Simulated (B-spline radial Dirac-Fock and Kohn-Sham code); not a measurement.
Neptunium in charge state +1 (Np⁺) ([Rn] 5f3 6d1 7s1 7p1), which is not the ground configuration. Computed with a B-spline radial atomic code: the spherical Dirac–Fock density (average of configuration).

A figure with this caption is to be made: «The X-ray form factor f against sin θ/λ.» What will it show?

f starts at 92, the number of electrons, falls to half near sin θ/λ = 0.71 Å⁻¹, and is 56.0 at sin θ/λ = 0.50 Å⁻¹ and 36.0 at sin θ/λ = 1.00 Å⁻¹. The initial fall is set by Σ⟨r²⟩ = 96.5 bohr².

The computed plot:

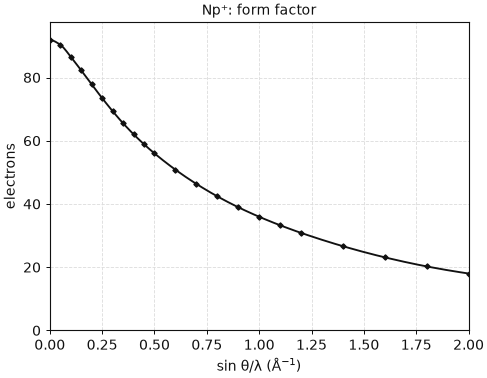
